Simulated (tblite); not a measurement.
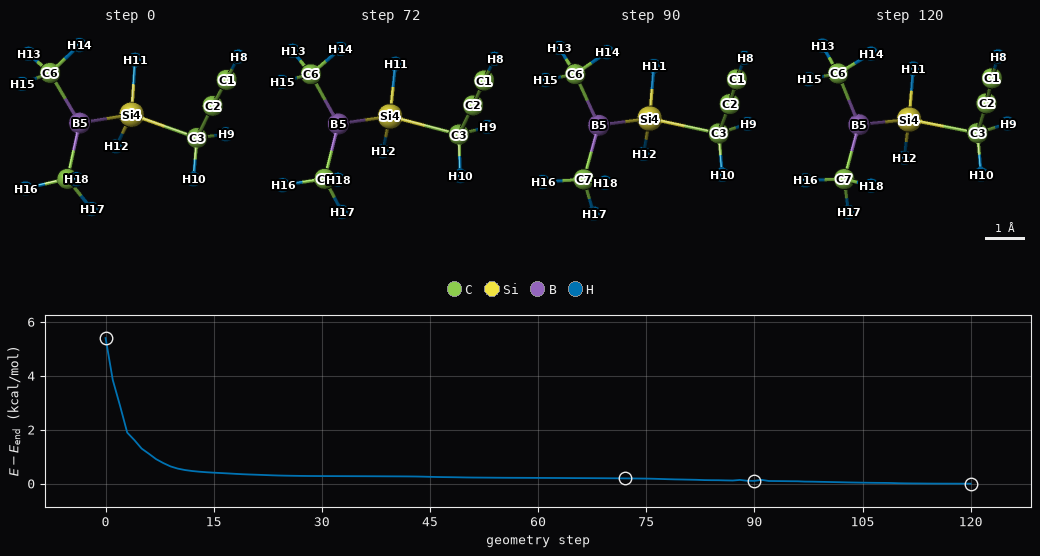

Frames of a relaxation of C5H11BSi, marked on the history of the run. Style: ball-and-stick. Shown at a tilt.

Computed with GFN2-xTB geometry optimisation, gas phase in tblite 0.8.0. 

> What happens along the run?

The energy falls by 5.40 kcal/mol in 120 geometry steps. The largest move after the best rigid fit is that of H17, 0.63 Å. By element the largest moves are H 0.63 Å, C 0.39 Å, Si 0.19 Å, B 0.07 Å. Near-neighbour distances that change, for instance: C3–Si4 1.887 → 1.934 Å, C6–H14 1.117 → 1.092 Å, C3–H10 1.112 → 1.092 Å, C2–C3 1.456 → 1.438 Å. Among the angles between lasting bonds that change: B5–Si4–H12 109.0° → 117.6°, B5–Si4–H11 109.9° → 117.0°, H11–Si4–H12 110.1° → 104.5°. Among other motions, groups turn about B5–C7 by about 25°. The run took 0.64 s on 1 thread of Arm Neoverse V2 (shared host). From step 0 to 72: H atoms move most (0.26 Å), energy −5.21 kcal/mol. From step 72 to 90: H8 moves most (0.27 Å), energy −0.09 kcal/mol. From step 90 to 120: H18 moves most (0.24 Å), energy −0.10 kcal/mol.

| step | E − E(0), kcal/mol |
| --- | --- |
| 0 | 0.00 |
| 1 | -1.56 |
| 2 | -2.51 |
| 3 | -3.51 |
| 4 | -3.79 |
| 5 | -4.10 |
| 6 | -4.29 |
| 7 | -4.49 |
| 8 | -4.64 |
| 9 | -4.76 |
| 10 | -4.84 |
| 16 | -5.01 |
| 22 | -5.08 |
| 27 | -5.12 |
| 33 | -5.12 |
| 39 | -5.13 |
| 45 | -5.15 |
| 51 | -5.18 |
| 56 | -5.19 |
| 62 | -5.19 |
| 68 | -5.20 |
| 74 | -5.21 |
| 79 | -5.24 |
| 85 | -5.28 |
| 91 | -5.26 |
| 97 | -5.33 |
| 103 | -5.36 |
| 108 | -5.37 |
| 114 | -5.40 |
| 120 | -5.40 |
